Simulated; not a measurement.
# O on W(100): change of the work function, part 2 of 4

Wanted: Δφ(θ) for O/W(100), starting from the hollow site.

Plane-wave DFT, PBE, built-in PAW.

So far, work function, upper face (eV): step 2 (the clean slab) 4.14.

### Step 3. The covered slab, k-mesh 4×4×1, coverage 0.111 ML

System of this step: W45O (O/W(100)). The cell holds 46 atoms: 45 W and 1 O. Cell: a = 9.480 Å, b = 9.480 Å, c = 24.957 Å, α = 90.0°, β = 90.0°, γ = 90.0°. Vacuum lies along c.

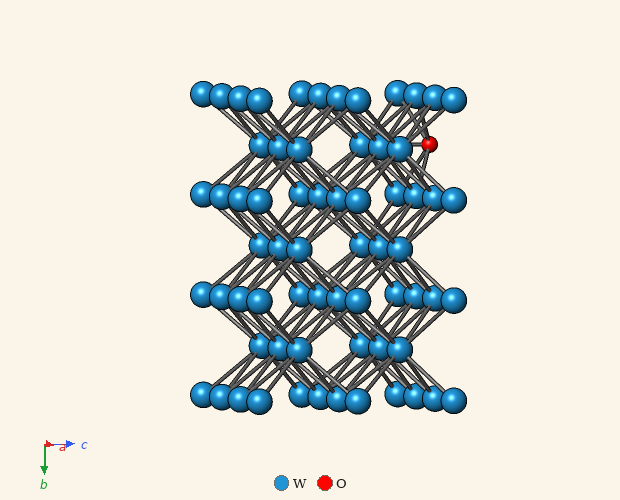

The cell of this step (tungsten blue, oxygen red). Some periodic images of atoms are drawn too.

The clean slab as it ended is repeated in the plane and the adsorbate is set on one face; the cell's size fixes the coverage, and the k-mesh shrinks with it to keep the sampling density about even. Adsorbate and upper layers relax, since the dipole depends on the height.

input.yaml

```yaml
crystal:
  lattice:
    - [9.48, 0.0, 0.0]
    - [0.0, 9.48, 0.0]
    - [0.0, 0.0, 24.9568283237]
  atoms:
    - { symbol: W, position: [0.0, 0.0, 0.3606227475] }
    - { symbol: W, position: [0.1666666667, 0.1666666667, 0.4239320743] }
    - { symbol: W, position: [0.0, 0.0, 0.4872080862] }
    - { symbol: W, position: [0.1666666667, 0.1666666667, 0.5531065786] }
    - { symbol: W, position: [0.0, 0.0, 0.6104223711] }
    - { symbol: W, position: [0.0, 0.3333333333, 0.3606227475] }
    - { symbol: W, position: [0.1666666667, 0.5, 0.4239320743] }
    - { symbol: W, position: [0.0, 0.3333333333, 0.4872080862] }
    - { symbol: W, position: [0.1666666667, 0.5, 0.5531065786] }
    - { symbol: W, position: [0.0, 0.3333333333, 0.6104223711] }
    - { symbol: W, position: [0.0, 0.6666666667, 0.3606227475] }
    - { symbol: W, position: [0.1666666667, 0.8333333333, 0.4239320743] }
    - { symbol: W, position: [0.0, 0.6666666667, 0.4872080862] }
    - { symbol: W, position: [0.1666666667, 0.8333333333, 0.5531065786] }
    - { symbol: W, position: [0.0, 0.6666666667, 0.6104223711] }
    - { symbol: W, position: [0.3333333333, 0.0, 0.3606227475] }
    - { symbol: W, position: [0.5, 0.1666666667, 0.4239320743] }
    - { symbol: W, position: [0.3333333333, 0.0, 0.4872080862] }
    - { symbol: W, position: [0.5, 0.1666666667, 0.5531065786] }
    - { symbol: W, position: [0.3333333333, 0.0, 0.6104223711] }
    - { symbol: W, position: [0.3333333333, 0.3333333333, 0.3606227475] }
    - { symbol: W, position: [0.5, 0.5, 0.4239320743] }
    - { symbol: W, position: [0.3333333333, 0.3333333333, 0.4872080862] }
    - { symbol: W, position: [0.5, 0.5, 0.5531065786] }
    - { symbol: W, position: [0.3333333333, 0.3333333333, 0.6104223711] }
    - { symbol: W, position: [0.3333333333, 0.6666666667, 0.3606227475] }
    - { symbol: W, position: [0.5, 0.8333333333, 0.4239320743] }
    - { symbol: W, position: [0.3333333333, 0.6666666667, 0.4872080862] }
    - { symbol: W, position: [0.5, 0.8333333333, 0.5531065786] }
    - { symbol: W, position: [0.3333333333, 0.6666666667, 0.6104223711] }
    - { symbol: W, position: [0.6666666667, 0.0, 0.3606227475] }
    - { symbol: W, position: [0.8333333333, 0.1666666667, 0.4239320743] }
    - { symbol: W, position: [0.6666666667, 0.0, 0.4872080862] }
    - { symbol: W, position: [0.8333333333, 0.1666666667, 0.5531065786] }
    - { symbol: W, position: [0.6666666667, 0.0, 0.6104223711] }
    - { symbol: W, position: [0.6666666667, 0.3333333333, 0.3606227475] }
    - { symbol: W, position: [0.8333333333, 0.5, 0.4239320743] }
    - { symbol: W, position: [0.6666666667, 0.3333333333, 0.4872080862] }
    - { symbol: W, position: [0.8333333333, 0.5, 0.5531065786] }
    - { symbol: W, position: [0.6666666667, 0.3333333333, 0.6104223711] }
    - { symbol: W, position: [0.6666666667, 0.6666666667, 0.3606227475] }
    - { symbol: W, position: [0.8333333333, 0.8333333333, 0.4239320743] }
    - { symbol: W, position: [0.6666666667, 0.6666666667, 0.4872080862] }
    - { symbol: W, position: [0.8333333333, 0.8333333333, 0.5531065786] }
    - { symbol: W, position: [0.6666666667, 0.6666666667, 0.6104223711] }
    - { symbol: O, position: [0.1666666667, 0.1666666667, 0.6393772525] }
kpoints:
  mp_grid: { grid: [4, 4, 1] }
hamiltonian:
  xc: pbe
scf:
  occupations: { method: fermi_dirac, width: 0.1 }
  convergence: { dr2_threshold: 1.0e-08 }
efield:
  axis: 3
  dipole_correction: true
  ramp_position: 0.97
  ramp_width: 0.06
relax:
  f_tol: 0.02
  max_steps: 60
  constraints:
    - { sites: [0, 1, 5, 6, 10, 11, 15, 16, 20, 21, 25, 26, 30, 31, 35, 36, 40, 41] }
output:
  write_potential: true
  write_density: true
  volumetric_format: npy
```

Started as:

```
$ dft run input.yaml --threads 4 --pin off --max-ram 16384MiB --backend cpu --events-out ev --progress --plain --runs-dir out
```

Numbers of over 12 decimals in the logs are rounded to 6 here.

What it wrote:

```text
[...]
Crystal: 46 atoms, lattice volume = 2242.880 Å³
Basis set: ecut = 420 eV, 43891 PW (Γ), exchange–correlation on 128×128×360 points (8 copies of the dense FFT grid, shifted against one another)
Bands: 382, of which v1, the nominal top of the filled ones, is band 318 counted from 1 (317 counted from 0)
Symmetry: 8 space group operations
[...]
k-points: 6 of 16
[...]
SCF iter   1: F=—  HF=-467839.992914 eV  |F-HF|=—  |Δ(HF+E_count)|=         —  Δρ=6.04e-3  dr2=2.76e0  ethr=1.77e-3  p=0.000 e·Å  D=3.59e-5 V/Å  ΔV_dip=-0.00 eV  dr2_dipole=5.09e-2  V_vac-E_F(+/−)=4.35/4.35 eV  ⟨swp⟩=12.3  Hψ=12126  notcnv=0
[...]
SCF iter  11: F=-467839.740067 eV  HF=-467839.740067 eV  |F-HF|=5.82e-10  |Δ(HF+E_count)|=   1.81e-8  Δρ=2.45e-7  dr2=4.57e-9  ethr=1.57e-12  p=0.110 e·Å  D=8.90e-3 V/Å  ΔV_dip=-0.22 eV  dr2_dipole=1.99e-11  V_vac-E_F(+/−)=4.03/4.25 eV  ⟨swp⟩=10.8  Hψ=15117  notcnv=0
SCF 1 converged in 11 iterations: F = -467839.740067 eV  dr2 = 4.57e-9
[...]
relax step   1: F+E_penalty+E_count = -467839.74006731 eV  Δ(F+E_penalty+E_count) = +0.000e0 eV  max|allowed force component| = 1.545e0 eV/Å  Δτ_max = 0.0000 Å  (11 SCF iters, accepted)
[...]
iter 1 solved again at ethr=3.80e-4 eV; its pass at ethr=3.10e-3 eV (dr2=2.42e0 eV) is discarded
[...]
SCF iter  10: F=-467839.798020 eV  HF=-467839.798020 eV  |F-HF|=2.33e-8  |Δ(HF+E_count)|=   2.68e-9  Δρ=2.76e-7  dr2=4.70e-9  ethr=1.57e-12  p=0.117 e·Å  D=9.45e-3 V/Å  ΔV_dip=-0.24 eV  dr2_dipole=1.71e-10  V_vac-E_F(+/−)=4.02/4.25 eV  ⟨swp⟩=11.5  Hψ=16412  notcnv=0
SCF 2 converged in 10 iterations: F = -467839.798020 eV  dr2 = 4.70e-9
relax step   2: F+E_penalty+E_count = -467839.79802004 eV  Δ(F+E_penalty+E_count) = -5.795e-2 eV  max|allowed force component| = 1.193e0 eV/Å  Δτ_max = 0.1468 Å  (10 SCF iters, accepted)
SCF iter   1: F=—  HF=-467839.930611 eV  |F-HF|=—  |Δ(HF+E_count)|=         —  Δρ=2.31e-3  dr2=7.39e-1  ethr=9.14e-4  p=0.117 e·Å  D=9.45e-3 V/Å  ΔV_dip=-0.24 eV  dr2_dipole=1.97e-1  V_vac-E_F(+/−)=4.02/4.26 eV  ⟨swp⟩=4.0  Hψ=4224  notcnv=0
[...]
SCF iter  10: F=-467839.906725 eV  HF=-467839.906725 eV  |F-HF|=8.79e-9  |Δ(HF+E_count)|=   4.38e-8  Δρ=2.14e-7  dr2=2.53e-9  ethr=1.57e-12  p=0.121 e·Å  D=9.79e-3 V/Å  ΔV_dip=-0.24 eV  dr2_dipole=1.95e-11  V_vac-E_F(+/−)=4.01/4.25 eV  ⟨swp⟩=11.2  Hψ=16512  notcnv=0
SCF 3 converged in 10 iterations: F = -467839.906725 eV  dr2 = 2.53e-9
relax step   3: F+E_penalty+E_count = -467839.90672546 eV  Δ(F+E_penalty+E_count) = -1.087e-1 eV  max|allowed force component| = 2.722e-1 eV/Å  Δτ_max = 0.0489 Å  (10 SCF iters, accepted)
[...]
relax step   4: F+E_penalty+E_count = -467839.95385401 eV  Δ(F+E_penalty+E_count) = -4.713e-2 eV  max|allowed force component| = 2.864e-1 eV/Å  Δτ_max = 0.0284 Å  (9 SCF iters, accepted)
[...]
relax step   5: F+E_penalty+E_count = -467839.90299781 eV  Δ(F+E_penalty+E_count) = +5.086e-2 eV  max|allowed force component| = 1.609e0 eV/Å  Δτ_max = 0.1954 Å  (11 SCF iters, rejected (line search))
[...]
relax step   6: F+E_penalty+E_count = -467840.06095926 eV  Δ(F+E_penalty+E_count) = -1.071e-1 eV  max|allowed force component| = 2.606e-1 eV/Å  Δτ_max = 0.0936 Å  (11 SCF iters, accepted)
[...]
relax step   7: F+E_penalty+E_count = -467840.10312649 eV  Δ(F+E_penalty+E_count) = -4.217e-2 eV  max|allowed force component| = 1.015e-1 eV/Å  Δτ_max = 0.1000 Å  (10 SCF iters, accepted)
[...]
relax step   8: F+E_penalty+E_count = -467840.10168735 eV  Δ(F+E_penalty+E_count) = +1.439e-3 eV  max|allowed force component| = 1.161e-1 eV/Å  Δτ_max = 0.0206 Å  (9 SCF iters, rejected (line search))
[...]
relax step   9: F+E_penalty+E_count = -467840.10776038 eV  Δ(F+E_penalty+E_count) = -4.634e-3 eV  max|allowed force component| = 2.580e-2 eV/Å  Δτ_max = 0.0103 Å  (9 SCF iters, accepted)
SCF iter   1: F=—  HF=-467840.106509 eV  |F-HF|=—  |Δ(HF+E_count)|=         —  Δρ=1.79e-4  dr2=1.10e-3  ethr=1.52e-6  p=0.071 e·Å  D=5.70e-3 V/Å  ΔV_dip=-0.14 eV  dr2_dipole=1.97e-5  V_vac-E_F(+/−)=4.11/4.25 eV  ⟨swp⟩=2.2  Hψ=3595  notcnv=0
[...]
SCF iter   7: F=-467840.108090 eV  HF=-467840.108090 eV  |F-HF|=3.38e-9  |Δ(HF+E_count)|=   4.84e-8  Δρ=3.18e-7  dr2=7.44e-9  ethr=1.57e-12  p=0.071 e·Å  D=5.74e-3 V/Å  ΔV_dip=-0.14 eV  dr2_dipole=3.90e-13  V_vac-E_F(+/−)=4.11/4.25 eV  ⟨swp⟩=9.3  Hψ=17015  notcnv=0
SCF 10 converged in 7 iterations: F = -467840.108090 eV  dr2 = 7.44e-9
relax step  10: F+E_penalty+E_count = -467840.10808997 eV  Δ(F+E_penalty+E_count) = -3.296e-4 eV  max|allowed force component| = 3.796e-3 eV/Å  Δτ_max = 0.0034 Å  (7 SCF iters, accepted)
NSCF: frozen V_eff on 6 k-points
the search or the solves at the SCF's close seem to have found levels that the self-consistency loop had missed (the run counts 1). By its estimate they hold 1.02e-12 electrons. The energies and the density leave them out; if the run goes on with those levels, later outputs use occupations computed again with them
WARN: The input density's exchange-correlation potential varies sharply where the density is thin. Do not read a vacuum level from v_tot or v_xc, or from such a field of the output density. On a cell that repeats whose density bears no net charge and no dipole along the vacuum's axis use v_es (v_loc + v_h of the components); under efield.dipole_correction with no amplitude use v_es + v_field, which holds any external [...]
SCF converged after 7 iterations
Free energy (F): -467840.108090 eV
[...]
Internal energy: -467838.620028 eV  (E = F + TS)
E sigma→0 (E₀):  -467839.364059 eV
Entropy (-TS):   -1.488062 eV (-32.349 meV/atom)
Fermi energy:    4.468615 eV
Dipole field:    D = 0.005735 V/Å  (p = 0.071088 e·Å, saw-weighted, corrected)
Work function:   Φ+ = 4.1058 eV   Φ− = 4.2490 eV
[...]
--- Forces (eV/Å), atoms counted from 1 ---
  atom   1  W     -0.02195379    -0.02195379     1.26075068
  atom   2  W      0.00000000     0.00000000    -1.06917248
  atom   3  W     -0.00146292    -0.00146292    -0.00052063
  atom   4  W      0.00000000     0.00000000    -0.00187450
  atom   5  W     -0.00121159    -0.00121159    -0.00017447
  atom   6  W     -0.02195379     0.02195379     1.26075068
  atom   7  W      0.00000000     0.00481156    -1.18272205
  atom   8  W     -0.00146292     0.00146292    -0.00052063
  atom   9  W      0.00000000     0.00121483    -0.00197941
  atom  10  W     -0.00121159     0.00121159    -0.00017447
  atom  11  W      0.05080872     0.00000000     1.27452389
  atom  12  W      0.00000000    -0.00481156    -1.18272205
  atom  13  W      0.00101713     0.00000000     0.00098621
  atom  14  W      0.00000000    -0.00121483    -0.00197941
  atom  15  W     -0.00110081     0.00000000     0.00299397
  atom  16  W      0.02195379    -0.02195379     1.26075068
  atom  17  W      0.00481156     0.00000000    -1.18272205
  atom  18  W      0.00146292    -0.00146292    -0.00052063
  atom  19  W      0.00121483     0.00000000    -0.00197941
  atom  20  W      0.00121159    -0.00121159    -0.00017447
  atom  21  W      0.02195379     0.02195379     1.26075068
  atom  22  W     -0.04738253    -0.04738253    -1.37904575
  atom  23  W      0.00146292     0.00146292    -0.00052063
  atom  24  W      0.00082648     0.00082648    -0.00043026
  atom  25  W      0.00121159     0.00121159    -0.00017447
  atom  26  W     -0.05080872     0.00000000     1.27452389
  atom  27  W     -0.04738253     0.04738253    -1.37904575
  atom  28  W     -0.00101713     0.00000000     0.00098621
  atom  29  W      0.00082648    -0.00082648    -0.00043026
  atom  30  W      0.00110081     0.00000000     0.00299397
  atom  31  W      0.00000000     0.05080872     1.27452389
  atom  32  W     -0.00481156     0.00000000    -1.18272205
  atom  33  W      0.00000000     0.00101713     0.00098621
  atom  34  W     -0.00121483     0.00000000    -0.00197941
  atom  35  W      0.00000000    -0.00110081     0.00299397
  atom  36  W      0.00000000    -0.05080872     1.27452389
  atom  37  W      0.04738253    -0.04738253    -1.37904575
  atom  38  W      0.00000000    -0.00101713     0.00098621
  atom  39  W     -0.00082648     0.00082648    -0.00043026
  atom  40  W      0.00000000     0.00110081     0.00299397
  atom  41  W      0.00000000     0.00000000     1.17628113
  atom  42  W      0.04738253     0.04738253    -1.37904575
  atom  43  W      0.00000000     0.00000000    -0.00379593
  atom  44  W     -0.00082648    -0.00082648    -0.00043026
  atom  45  W      0.00000000     0.00000000    -0.00121608
  atom  46  O     -0.00000000     0.00000000     0.00220885
  max |Σ_I F_I| component: 4.03e-5 eV/Å
--- Band table (eV; the first three rows and the last of 6) ---
  k-point 0: bands = [... 314 lower, 4.4494, 4.4842, 4.4842, 4.4846, 4.4902, 4.5410, 4.5410, 4.6465, ... 60 higher]
  k-point 1: bands = [... 314 lower, 4.2952, 4.3909, 4.4006, 4.4498, 4.4870, 4.5099, 4.5173, 4.6497, ... 60 higher]
  k-point 2: bands = [... 314 lower, 4.2657, 4.3242, 4.3902, 4.5000, 4.5109, 4.5654, 4.6131, 4.6416, ... 60 higher]
  k-point 5: bands = [... 314 lower, 4.3516, 4.3516, 4.3587, 4.5138, 4.5506, 4.5662, 4.5662, 4.5909, ... 60 higher]
--- Relaxed structure (10 steps of the walk, 8 accepted, 0 SCFs on fresh bases) ---
  F+E_penalty+E_count = -467840.10808997 eV   max|allowed force component| = 3.796e-3 eV/Å
  atoms:
    - { symbol: W, position: [1.666665959832375e-11, 1.666665959832375e-11, 0.3606227475] }
    - { symbol: W, position: [0.166667, 0.166667, 0.4239320743] }
    - { symbol: W, position: [-0.000158073, -0.000158073, 0.487508] }
    - { symbol: W, position: [0.166667, 0.166667, 0.549904] }
    - { symbol: W, position: [0.00572633, 0.00572633, 0.611038] }
    - { symbol: W, position: [1.666665959832375e-11, 0.333333, 0.3606227475] }
    - { symbol: W, position: [0.166667, 0.500000, 0.4239320743] }
    - { symbol: W, position: [-0.000158073, 0.333491, 0.487508] }
    - { symbol: W, position: [0.166667, 0.502399, 0.554581] }
    - { symbol: W, position: [0.00572633, 0.327607, 0.611038] }
    - { symbol: W, position: [1.666665959832375e-11, 0.666667, 0.3606227475] }
    - { symbol: W, position: [0.166667, 0.833333, 0.4239320743] }
    - { symbol: W, position: [0.00151395, 0.666667, 0.487052] }
    - { symbol: W, position: [0.166667, 0.830934, 0.554581] }
    - { symbol: W, position: [-0.028308, 0.666667, 0.612073] }
    - { symbol: W, position: [0.333333, 1.666665959832375e-11, 0.3606227475] }
    - { symbol: W, position: [0.500000, 0.166667, 0.4239320743] }
    - { symbol: W, position: [0.333491, -0.000158073, 0.487508] }
    - { symbol: W, position: [0.502399, 0.166667, 0.554581] }
    - { symbol: W, position: [0.327607, 0.00572633, 0.611038] }
    - { symbol: W, position: [0.333333, 0.333333, 0.3606227475] }
    - { symbol: W, position: [0.500000, 0.500000, 0.4239320743] }
    - { symbol: W, position: [0.333491, 0.333491, 0.487508] }
    - { symbol: W, position: [0.499015, 0.499015, 0.551143] }
    - { symbol: W, position: [0.327607, 0.327607, 0.611038] }
    - { symbol: W, position: [0.333333, 0.666667, 0.3606227475] }
    - { symbol: W, position: [0.500000, 0.833333, 0.4239320743] }
    - { symbol: W, position: [0.331819, 0.666667, 0.487052] }
    - { symbol: W, position: [0.499015, 0.834318, 0.551143] }
    - { symbol: W, position: [0.361641, 0.666667, 0.612073] }
    - { symbol: W, position: [0.666667, 1.666665959832375e-11, 0.3606227475] }
    - { symbol: W, position: [0.833333, 0.166667, 0.4239320743] }
    - { symbol: W, position: [0.666667, 0.00151395, 0.487052] }
    - { symbol: W, position: [0.830934, 0.166667, 0.554581] }
    - { symbol: W, position: [0.666667, -0.028308, 0.612073] }
    - { symbol: W, position: [0.666667, 0.333333, 0.3606227475] }
    - { symbol: W, position: [0.833333, 0.500000, 0.4239320743] }
    - { symbol: W, position: [0.666667, 0.331819, 0.487052] }
    - { symbol: W, position: [0.834318, 0.499015, 0.551143] }
    - { symbol: W, position: [0.666667, 0.361641, 0.612073] }
    - { symbol: W, position: [0.666667, 0.666667, 0.3606227475] }
    - { symbol: W, position: [0.833333, 0.833333, 0.4239320743] }
    - { symbol: W, position: [0.666667, 0.666667, 0.487036] }
    - { symbol: W, position: [0.834318, 0.834318, 0.551143] }
    - { symbol: W, position: [0.666667, 0.666667, 0.614549] }
    - { symbol: O, position: [0.166667, 0.166667, 0.640453] }
```

Wall time 43 min (4 threads of Arm Neoverse V1, shared host); peak memory 12 GiB.

Relaxation path:

| step | energy less that of the first step (eV) | largest force component (eV/Å) |
| --- | --- | --- |
| 1 | 0.0000 | 1.5451 |
| 2 | -0.0580 | 1.1935 |
| 3 | -0.1667 | 0.2722 |
| 4 | -0.2138 | 0.2864 |
| 5 | -0.1629 | 1.6089 |
| 6 | -0.3209 | 0.2606 |
| 7 | -0.3631 | 0.1015 |
| 8 | -0.3616 | 0.1161 |
| 9 | -0.3677 | 0.0258 |
| 10 | -0.3680 | 0.0038 |

Relaxation steps 5, 8 were tried and not accepted.

Forces are held to the 8 operations that the run works with; a distortion that breaks them can't arise in this run.

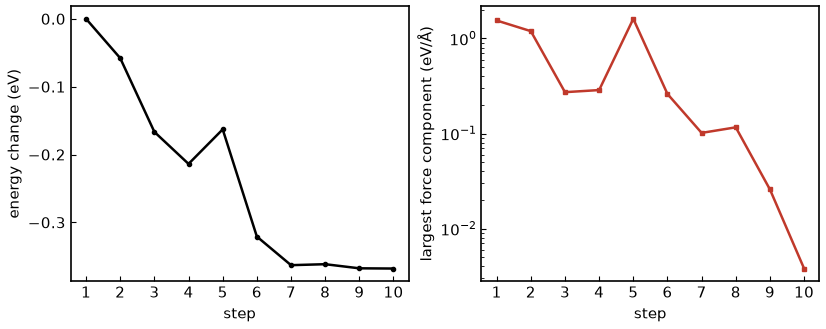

Energy and largest force along the relaxation.

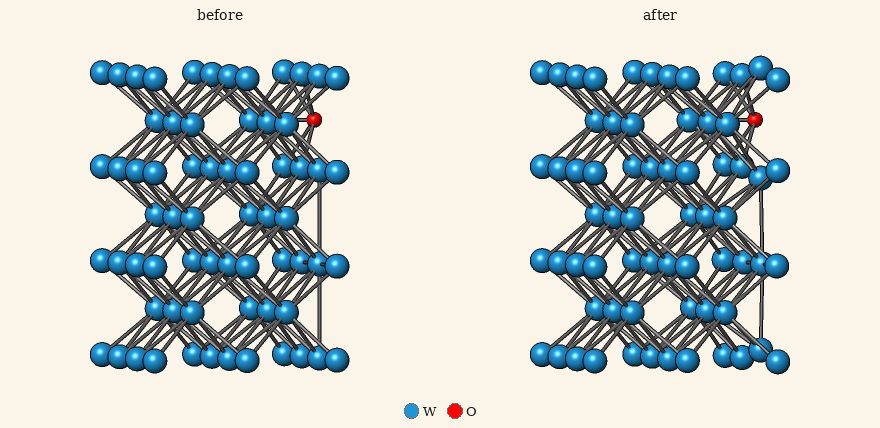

The structure before and after the relaxation, drawn at the same scale.

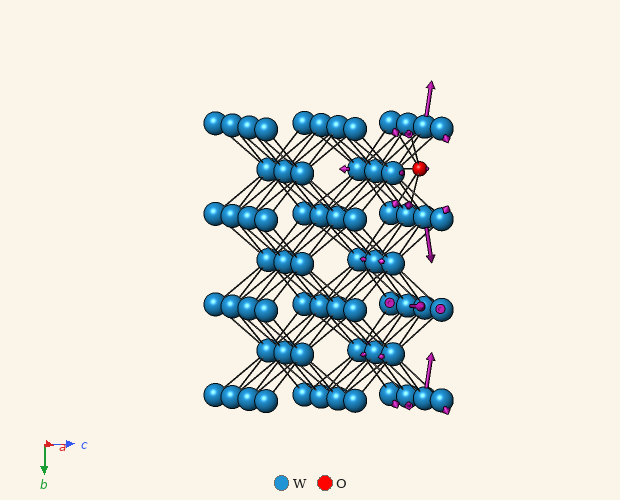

Displacements in the relaxation, exaggerated; the longest in the cell stands for 0.27 Å. Some periodic images of atoms are drawn too.

The atoms that moved most (Å):

```csv
atom,dx,dy,dz,length
W30,0.268,0.000,0.041,0.272
W40,0.000,0.268,0.041,0.272
W35,0.000,-0.268,0.041,0.272
W15,-0.268,0.000,0.041,0.272
W45,0.000,0.000,0.103,0.103
W4,0.000,0.000,-0.080,0.080
W5,0.054,0.054,0.015,0.078
W10,0.054,-0.054,0.015,0.078
```

This step gave:

```
energy at zero smearing        : -467839.3641 eV
work function, upper face      : 4.106 eV
work function, lower face      : 4.249 eV
dipole along the normal        : 0.07109 e·Å
step between the vacuum levels : -0.1431 eV
```

Running mean over 1.58 Å of the planar mean; the ramp of the sawtooth is left out. The electron's electrostatic potential energy less the Fermi level by z:

```csv
z (Å),electron's electrostatic potential energy less the Fermi level (eV)
4,4.25
6,4.16
8,-2.57
10,-12.3
12,-12.6
14,-13.1
16,-6.13
18,3.95
20,4.10
```

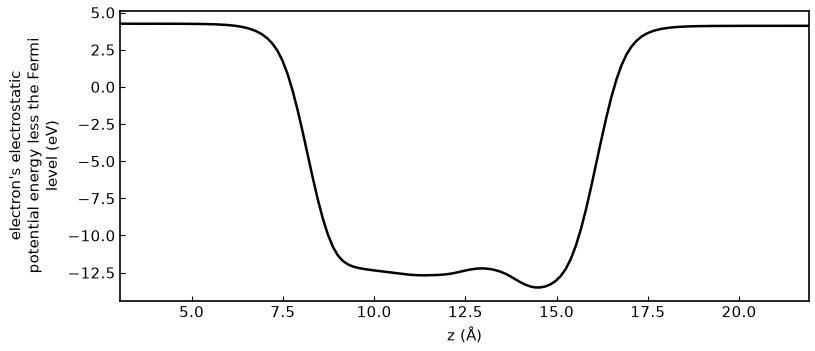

Electron's electrostatic potential energy less the Fermi level against z.

The relaxation took 10 steps and lowered the energy by 0.37 eV; the largest force on the free atoms ends at 0.0038 eV/Å.

The covered face has 4.11 eV, -0.03 eV against the clean one; the bare back face has moved by -0.00 eV, a measure of how thin the slab is.

(Continued in part 3 of 4.)

[Logs are printed without paths, hosts, clocks, repeated set-up lines and the standing remarks that a program may print on its own settings, such as how far it seeks lower states.]

[Hosts, paths, dates, database ids (printed as entryN), source tags and the programs' standing remarks are cut or masked in the printed files.]

[Maps of the electrostatic potential energy from the program leave out the sawtooth potential of an applied field or a dipole correction, so their vacuum need not be flat; planar profiles and work functions include it.]
